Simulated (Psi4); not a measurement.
# Run report: C2H2ClSi (charge −1), single-point calculation

- system: C2H2ClSi, charge −1, multiplicity 3, SMILES C#C[SiH-]Cl
- method: wB97X/def2-SVPD, UKS (Psi4 1.11)

The geometry is that of the parent species in another charge or spin state. The geometry comes from this level: GFN2-xTB.

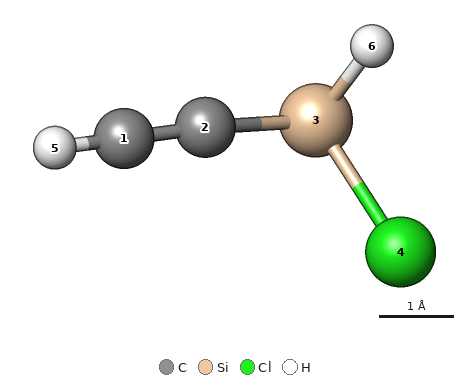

**Figure 1.** The structure (ball-and-stick view, seen at a tilt; atoms are numbered from 1 in the order of the input).

Input (run.py):
```python
import numpy as np
from ase.calculators.psi4 import Psi4
from ase import Atoms

a = Atoms(['C', 'C', 'Si', 'Cl', 'H', 'H'], positions=[
    [0.758700, 0.541450, -1.456510],
    [0.250300, 0.345680, -0.379210],
    [-0.094570, 0.107390, 1.437140],
    [-0.513450, -2.167770, 1.399230],
    [1.141620, 0.692060, -2.430770],
    [-1.542600, 0.481190, 1.430120],
])
calc = Psi4(atoms=a, method='wb97x', basis='def2-SVPD', memory='1600MB', num_threads=1, charge=-1, multiplicity=3, label='psi4-calc', reference='uks')
calc.psi4.set_options({'puream': True, 'e_convergence': 1e-09, 'd_convergence': 1e-08, 'scf_type': 'pk', 'dft_radial_points': 99, 'dft_spherical_points': 590, 'maxiter': 200})
a.calc = calc

print(f'energy: {a.get_potential_energy():.6f} eV')
```

Launch command:
```bash
python run.py
```

The program's output:
```
=> Loading Basis Set <=

    Name: DEF2-SVPD
    Role: ORBITAL
    Keyword: BASIS

         ---------------------------------------------------------
                                   SCF
                              UKS Reference
                        1 Threads,   1525 MiB Core
         ---------------------------------------------------------

  ==> Geometry <==

    Molecular point group: c1
    Full point group: C1

    Geometry (in Angstrom), charge = -1, multiplicity = 3:

       Center              X                  Y                   Z               Mass
    ------------   -----------------  -----------------  -----------------  -----------------
         C            0.858705734005     1.226825644384    -2.199518608943    12.000000000000
         C            0.350305734005     1.031055644384    -1.122218608943    12.000000000000
         SI           0.005435734005     0.792765644384     0.694131391057    27.976926534650
         CL          -0.413444265995    -1.482394355616     0.656221391057    34.968852682000
         H            1.241625734005     1.377435644384    -3.173778608943     1.007825032230
         H           -1.442594265995     1.166565644384     0.687111391057     1.007825032230

  Running in c1 symmetry.

  Rotational constants: A =      0.31065  B =      0.08074  C =      0.06519 [cm^-1]
  Rotational constants: A =   9313.07543  B =   2420.61919  C =   1954.46090 [MHz]
  Nuclear repulsion =  157.032059041988504

  Charge       = -1
  Multiplicity = 3
  Electrons    = 46
  Nalpha       = 24
  Nbeta        = 22

  ==> Algorithm <==

  SCF Algorithm Type is PK.
  DIIS enabled.
  MOM disabled.
  Fractional occupation disabled.
  Guess Type is SAD.
  Energy threshold   = 1.00e-09
  Density threshold  = 1.00e-08
  Integral threshold = 1.00e-12

  ==> Primary Basis <==

  Basis Set: DEF2-SVPD
    Blend: DEF2-SVPD
    Number of shells: 45
    Number of basis functions: 107
    Number of Cartesian functions: 115
    Spherical Harmonics?: true
    Max angular momentum: 2

  ==> DFT Potential <==

   => LibXC <=

    Version 7.1.2

   => Composite Functional: WB97X <=

    wB97X Hyb-GGA Exchange-Correlation Functional

    Deriv               =              1
    GGA                 =           TRUE
    Meta                =          FALSE

    Exchange Hybrid     =           TRUE
    MP2 Hybrid          =          FALSE

   => Exchange-Correlation Functionals <=

    1.0000   wB97X range-separated functional

   => Exact (HF) Exchange <=

    0.8423            HF,LR [omega = 0.3000]
    0.1577               HF

   => LibXC Density Thresholds  <==

    XC_HYB_GGA_XC_WB97X:  1.00E-14

   => Molecular Quadrature <=

    Radial Scheme          =       TREUTLER
    Pruning Scheme         =           NONE
    Nuclear Scheme         =       TREUTLER

    Blocking Scheme        =         OCTREE
    BS radius alpha        =              1
    Pruning alpha          =              1
    Radial Points          =             99
    Spherical Points       =            590
    Total Points           =         337137
    Total Blocks           =           2530
    Max Points             =            256
    Max Functions          =            105
    Weights Tolerance      =       1.00E-15

  ==> Integral Setup <==

  Using in-core PK algorithm.
   Calculation information:
      Number of atoms:                   6
      Number of AO shells:              45
      Number of primitives:             81
      Number of atomic orbitals:       115
      Number of basis functions:       107

      Integral cutoff                 1.00e-12
      Number of threads:                 1

  Performing in-core PK
  Using 50086593 doubles for integral storage.
  We computed 490268 shell quartets total.
  Whereas there are 536130 unique shell quartets.

  Computing range-separated integrals for PK
  We computed 490268 wK shell quartets total.
  Whereas there are 536130 wK unique shell quartets.

  ==> DiskJK: Disk-Based J/K Matrices <==

    J tasked:                  Yes
    K tasked:                  Yes
    wK tasked:                 Yes
    Omega:               3.000E-01
    Memory [MiB]:             1000
    Schwarz Cutoff:          1E-12

  Cached 14.3% of DFT collocation blocks in 0.122 [GiB].

  Minimum eigenvalue in the overlap matrix is 4.2279137304E-05.
  Reciprocal condition number of the overlap matrix is 5.8299450301E-06.
    Using symmetric orthogonalization.

  ==> Pre-Iterations <==

  SCF Guess: Superposition of Atomic Densities via on-the-fly atomic UHF (no occupation information).

   -------------------------
    Irrep   Nso     Nmo
   -------------------------
     A        107     107
   -------------------------
    Total     107     107
   -------------------------

  ==> Iterations <==

                        Total Energy        Delta E     RMS |[F,P]|

   @UKS iter SAD:  -825.71427397605487   -8.25714e+02   0.00000e+00
   @UKS iter   1:  -826.39407135241174   -6.79797e-01   6.03857e-03 ADIIS/DIIS
   @UKS iter   2:  -826.22892487938566    1.65146e-01   7.50760e-03 ADIIS/DIIS
   @UKS iter   3:  -826.67710990984051   -4.48185e-01   8.73013e-04 ADIIS/DIIS
   @UKS iter   4:  -826.68785845600178   -1.07485e-02   4.73646e-04 ADIIS/DIIS
   @UKS iter   5:  -826.69189632837902   -4.03787e-03   2.64121e-04 ADIIS/DIIS
   @UKS iter   6:  -826.69364369858351   -1.74737e-03   1.53982e-04 ADIIS/DIIS
   @UKS iter   7:  -826.69504303598092   -1.39934e-03   8.60103e-05 DIIS
   @UKS iter   8:  -826.69556584083671   -5.22805e-04   3.97918e-05 DIIS
   @UKS iter   9:  -826.69566969893981   -1.03858e-04   2.05360e-05 DIIS
   @UKS iter  10:  -826.69570115658860   -3.14576e-05   9.57400e-06 DIIS
   @UKS iter  11:  -826.69570657170652   -5.41512e-06   4.93208e-06 DIIS
   @UKS iter  12:  -826.69570806501463   -1.49331e-06   2.43497e-06 DIIS
   @UKS iter  13:  -826.69570848542969   -4.20415e-07   1.15437e-06 DIIS
   @UKS iter  14:  -826.69570857507495   -8.96453e-08   5.09659e-07 DIIS
   @UKS iter  15:  -826.69570859277326   -1.76983e-08   2.35143e-07 DIIS
   @UKS iter  16:  -826.69570859724297   -4.46971e-09   1.28365e-07 DIIS
   @UKS iter  17:  -826.69570859856583   -1.32286e-09   7.76798e-08 DIIS
   @UKS iter  18:  -826.69570859901512   -4.49290e-10   5.32522e-08 DIIS
   @UKS iter  19:  -826.69570859920043   -1.85310e-10   3.01909e-08 DIIS
   @UKS iter  20:  -826.69570859928456   -8.41283e-11   1.78161e-08 DIIS
   @UKS iter  21:  -826.69570859932037   -3.58114e-11   1.01411e-08 DIIS
   @UKS iter  22:  -826.69570859932946   -9.09495e-12   5.00151e-09 DIIS
  Energy and wave function converged.

  ==> Post-Iterations <==

   Electrons on quadrature grid:
      Nalpha   =   23.9999997839 ; deviation = -2.161e-07
      Nbeta    =   21.9999998054 ; deviation = -1.946e-07
      Ntotal   =   45.9999995893 ; deviation = -4.107e-07

   @Spin Contamination Metric:   1.413800843E-02
   @S^2 Expected:                2.000000000E+00
   @S^2 Observed:                2.014138008E+00
   @S   Expected:                1.000000000E+00
   @S   Observed:                1.000000000E+00

    Orbital Energies [Eh]
    ---------------------

    Alpha Occupied:

       1A   -101.254074     2A    -65.965220     3A    -10.101660
       4A    -10.099201     5A     -9.324462     6A     -7.089893
       7A     -7.085212     8A     -7.084401     9A     -5.225807
      10A     -3.587836    11A     -3.585414    12A     -3.584321
      13A     -0.724370    14A     -0.701230    15A     -0.518293
      16A     -0.461566    17A     -0.314552    18A     -0.290407
      19A     -0.259846    20A     -0.229481    21A     -0.222642
      22A     -0.212236    23A     -0.166127    24A     -0.001098

    Alpha Virtual:

      25A      0.220300    26A      0.236392    27A      0.244115
      28A      0.264646    29A      0.270239    30A      0.277587
      31A      0.292023    32A      0.308654    33A      0.319009
      34A      0.339421    35A      0.348148    36A      0.351711
      37A      0.382294    38A      0.385045    39A      0.401524
      40A      0.430991    41A      0.443204    42A      0.458072
      43A      0.464311    44A      0.467828    45A      0.481436
      46A      0.497054    47A      0.510075    48A      0.521701
      49A      0.541506    50A      0.547320    51A      0.552947
      52A      0.557051    53A      0.586984    54A      0.604068
      55A      0.613682    56A      0.626152    57A      0.640700
      58A      0.661135    59A      0.672702    60A      0.687263
      61A      0.716760    62A      0.726172    63A      0.757095
      64A      0.857865    65A      0.871087    66A      0.892809
      67A      0.907857    68A      0.915980    69A      0.946529
      70A      0.992904    71A      1.019849    72A      1.071385
      73A      1.095356    74A      1.120783    75A      1.135582
      76A      1.271149    77A      1.282198    78A      1.286409
      79A      1.295534    80A      1.306780    81A      1.312934
      82A      1.318071    83A      1.351175    84A      1.380421
      85A      1.407631    86A      1.413924    87A      1.433844
      88A      1.466625    89A      1.506930    90A      1.709351
      91A      1.722682    92A      1.811259    93A      1.862530
      94A      1.973269    95A      1.984778    96A      2.046369
      97A      2.063332    98A      2.152941    99A      2.175181
     100A      2.306717   101A      2.319311   102A      2.436075
     103A      2.503495   104A      3.009847   105A      3.032132
     106A      3.129541   107A      4.018739

    Beta Occupied:

       1A   -101.252151     2A    -65.960506     3A    -10.101733
       4A    -10.097349     5A     -9.322648     6A     -7.085603
       7A     -7.083130     8A     -7.082950     9A     -5.221221
      10A     -3.581369    11A     -3.580015    12A     -3.578397
      13A     -0.711117    14A     -0.693751    15A     -0.500529
      16A     -0.437378    17A     -0.300159    18A     -0.262696
      19A     -0.237299    20A     -0.215393    21A     -0.209705
      22A     -0.203089

    Beta Virtual:

      23A      0.094064    24A      0.210589    25A      0.226118
      26A      0.245094    27A      0.253204    28A      0.270131
      29A      0.271933    30A      0.286241    31A      0.297534
      32A      0.311820    33A      0.322612    34A      0.343023
      35A      0.347358    36A      0.368582    37A      0.381570
      38A      0.395899    39A      0.407001    40A      0.431407
      41A      0.443992    42A      0.458881    43A      0.464799
      44A      0.471872    45A      0.493204    46A      0.499373
      47A      0.510363    48A      0.520777    49A      0.547795
      50A      0.551612    51A      0.558222    52A      0.560550
      53A      0.587895    54A      0.607575    55A      0.612081
      56A      0.636578    57A      0.645400    58A      0.657912
      59A      0.673879    60A      0.683574    61A      0.720146
      62A      0.725870    63A      0.759680    64A      0.864381
      65A      0.889014    66A      0.913185    67A      0.915631
      68A      0.930178    69A      0.954388    70A      1.011102
      71A      1.029597    72A      1.087035    73A      1.109972
      74A      1.136626    75A      1.139349    76A      1.276307
      77A      1.289182    78A      1.292642    79A      1.300603
      80A      1.313698    81A      1.318325    82A      1.327556
      83A      1.354697    84A      1.390300    85A      1.413077
      86A      1.418234    87A      1.440766    88A      1.470263
      89A      1.510837    90A      1.713609    91A      1.731435
      92A      1.815270    93A      1.864989    94A      1.982883
      95A      1.994897    96A      2.056680    97A      2.074395
      98A      2.156869    99A      2.178456   100A      2.314109
     101A      2.325858   102A      2.448611   103A      2.508075
     104A      3.013398   105A      3.039314   106A      3.132820
     107A      4.024310

    Final Occupation by Irrep:
              A
    DOCC [    22 ]
    SOCC [     2 ]
    NA   [    24 ]
    NB   [    22 ]

  @UKS Final Energy:  -826.69570859932946

   => Energetics <=

    Nuclear Repulsion Energy =            157.0320590419885036
    One-Electron Energy =               -1460.8905449500509803
    Two-Electron Energy =                 522.5437209908780005
    DFT Exchange-Correlation Energy =     -45.3809436821449808
    Empirical Dispersion Energy =           0.0000000000000000
    VV10 Nonlocal Energy =                  0.0000000000000000
    Total Energy =                       -826.6957085993294641

  UHF NO Occupations:
  HONO-2 :   22  A 1.9967972
  HONO-1 :   23  A 1.0000000
  HONO-0 :   24  A 1.0000000
  LUNO+0 :   25  A 0.0032028
  LUNO+1 :   26  A 0.0019964
  LUNO+2 :   27  A 0.0007960
  LUNO+3 :   28  A 0.0005255

Computation Completed

Properties will be evaluated at   0.000000,   0.000000,   0.000000 [a0]

Properties computed using the SCF density matrix

 Multipole Moments:

 ------------------------------------------------------------------------------------
     Multipole            Electronic (a.u.)      Nuclear  (a.u.)        Total (a.u.)
 ------------------------------------------------------------------------------------

 L = 1.  Multiply by 2.5417464519 to convert [e a0] to [Debye]
 Dipole X            :          0.0897990            0.1901972            0.2799962
 Dipole Y            :         -3.7535940            3.7592397            0.0056457
 Dipole Z            :          2.6190648           -2.9167685           -0.2977037
 Magnitude           :                                                    0.4087264

 ------------------------------------------------------------------------------------

	total time  =         35 seconds =       0.58 minutes
```

Results in brief:

```csv
quantity,value
outcome,converged
total energy,−826.695709 hartree
basis functions,107
⟨S²⟩,2.014
hardware,"1 thread of Intel Xeon Gold (Sapphire Rapids), 64 GiB of memory available, shared host"
wall time,35 s
peak memory,0.74 GiB
```
